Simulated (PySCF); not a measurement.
# NMR shielding calculation of C$_{2}$H$_{7}$GeNO$_{2}$

C$_{2}$H$_{7}$GeNO$_{2}$, SMILES NC(=O)C[O][GeH3], computed with GIAO OPBE/def2-TZVP NMR shielding, non-relativistic, gas phase (PySCF 2.14.0).

The geometry comes from this level: GFN2-xTB. Figures and captions count atoms from 1; the log counts them from 0 in places.

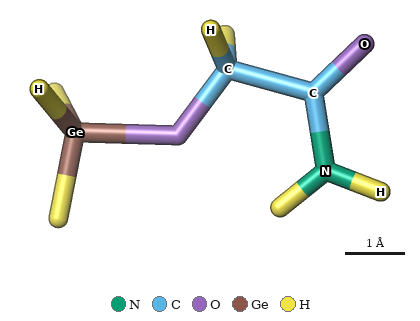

The input geometry (stick view, seen on its broad side). Sticks mark near contacts.

**Input file**
```
{"job": {"kind": "nmr", "xc": "OPBE", "basis": "def2-TZVP", "pop": false}, "charge": 0, "multiplicity": 1}
N     -1.988903    -0.154885    -0.940128
C     -1.758431    -0.080888     0.380574
O     -2.626479    -0.065034     1.223814
C     -0.276632    -0.028091     0.756424
O      0.545163     0.028440    -0.387434
Ge     2.296639     0.156864    -0.366537
H     -1.212075    -0.153335    -1.579192
H     -2.933626    -0.190069    -1.282091
H     -0.060979    -0.919205     1.358687
H     -0.131142     0.846120     1.401375
H      2.702190     1.424227     0.330981
H      2.555610     0.171700    -1.832335
H      2.884279    -1.035358     0.334391
```

The first line tells a small driver script what to run in PySCF; the rest is the geometry in Å.

Command:
```bash
OMP_NUM_THREADS=1 python <driver script> task.json out
```

**The program's output**
```
coarse grid: 50560 points
cycle   1  E = -2362.9522783803  dE =  2.799e-01  |g| = 1.244e+00  |ddm| = 2.775e+00
cycle   2  E = -2359.7352226388  dE =  3.217e+00  |g| = 3.402e+00  |ddm| = 1.271e+01
cycle   3  E = -2363.0535717136  dE = -3.318e+00  |g| = 8.335e-01  |ddm| = 1.263e+01
cycle   4  E = -2363.1923564576  dE = -1.388e-01  |g| = 2.630e-01  |ddm| = 8.333e-01
cycle   5  E = -2363.2028971805  dE = -1.054e-02  |g| = 1.661e-01  |ddm| = 3.283e-01
cycle   6  E = -2363.2080303339  dE = -5.133e-03  |g| = 3.864e-02  |ddm| = 1.214e-01
cycle   7  E = -2363.2082646859  dE = -2.344e-04  |g| = 1.607e-02  |ddm| = 3.487e-02
cycle   8  E = -2363.2083154307  dE = -5.074e-05  |g| = 4.840e-03  |ddm| = 1.161e-02
cycle   9  E = -2363.2083199700  dE = -4.539e-06  |g| = 8.279e-04  |ddm| = 6.162e-03
final grid: 106472 points
cycle  10  E = -2363.2083097723  dE = -8.122e-10  |g| = 1.316e-03  |ddm| = 5.735e-03
cycle  11  E = -2363.2083089887  dE =  7.836e-07  |g| = 2.416e-03  |ddm| = 2.793e-03
cycle  12  E = -2363.2083101101  dE = -1.121e-06  |g| = 3.523e-04  |ddm| = 1.804e-03
cycle  13  E = -2363.2083101347  dE = -2.459e-08  |g| = 4.076e-05  |ddm| = 2.930e-04
cycle  14  E = -2363.2083101350  dE = -2.578e-10  |g| = 1.473e-05  |ddm| = 4.463e-05
```

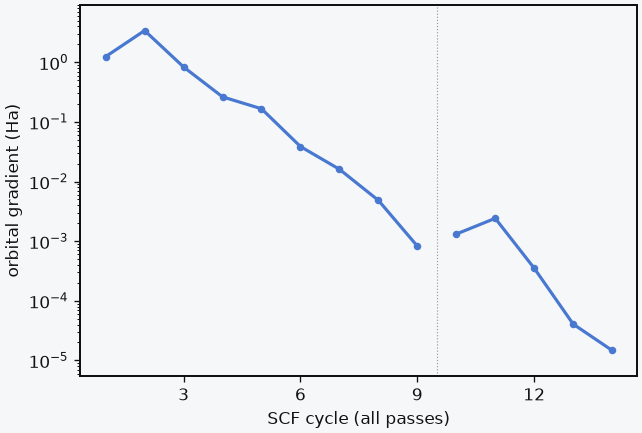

Convergence of the self-consistent field: orbital gradient against the SCF cycle. The dotted line marks the change from a coarse to the final integration grid. The first 9 cycles use a coarse grid, the final grid takes over at cycle 10, and the field converges after 14 cycles in all.

```
converged SCF energy = -2363.2083101350

GIAO shielding tensors (ppm)
atom      isotropic    diamagn.    paramagn.     s11        s22        s33       span
  0 N      162.410     320.983    -158.573     66.144    190.383    230.703    164.559
  1 C       28.383     242.378    -213.995    -52.279     40.448     96.981    149.260
  2 O      -27.325     397.041    -424.365   -273.988   -148.141    340.155    614.143
  3 C      119.671     250.146    -130.476     95.032    100.214    163.766     68.734
  4 O      322.882     387.338     -64.455    303.170    303.754    361.723     58.554
  5 Ge    1413.630    2760.645   -1347.016   1287.231   1313.237   1640.421    353.190
  6 H       25.459      32.752      -7.294     18.735     28.013     29.628     10.892
  7 H       27.420      29.067      -1.647     23.070     24.780     34.410     11.339
  8 H       27.675      31.504      -3.829     23.540     26.850     32.635      9.095
  9 H       27.724      31.618      -3.894     23.452     26.885     32.836      9.384
 10 H       26.639      29.329      -2.690     20.284     22.282     37.351     17.067
 11 H       26.837      29.655      -2.818     19.771     23.080     37.659     17.887
 12 H       26.630      29.302      -2.672     20.292     22.251     37.348     17.056
```

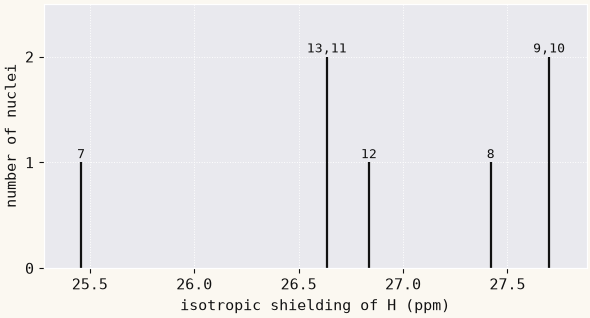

Isotropic shieldings of the hydrogen nuclei in this fixed geometry, labelled by atom number; shielding grows to the right, so chemical shift grows to the left. The least shielded is H7 (25.5 ppm), the most shielded H10 (27.7 ppm).

**Summary**

- outcome: converged
- total energy: −2363.208310 hartree
- HOMO: −5.52 eV
- LUMO: −0.60 eV
- dipole moment: 3.79 D
- isotropic shielding, N: 162.4 ppm
- isotropic shielding, C: 28.4 to 119.7 ppm
- isotropic shielding, O: −27.3 to 322.9 ppm
- isotropic shielding, Ge: 1413.6 ppm
- isotropic shielding, H: 25.5 to 27.7 ppm
- hardware: 1 CPU thread, shared host
- wall time: 51 s
- peak memory: 0.86 GiB

**Notes**

Settings chosen away from the usual ones: OPBE/def2-TZVP. Spin–orbit coupling is left out, which matters for the heavy atoms.

Hardware used: one thread of Arm Neoverse V1. The machine was shared with other jobs.
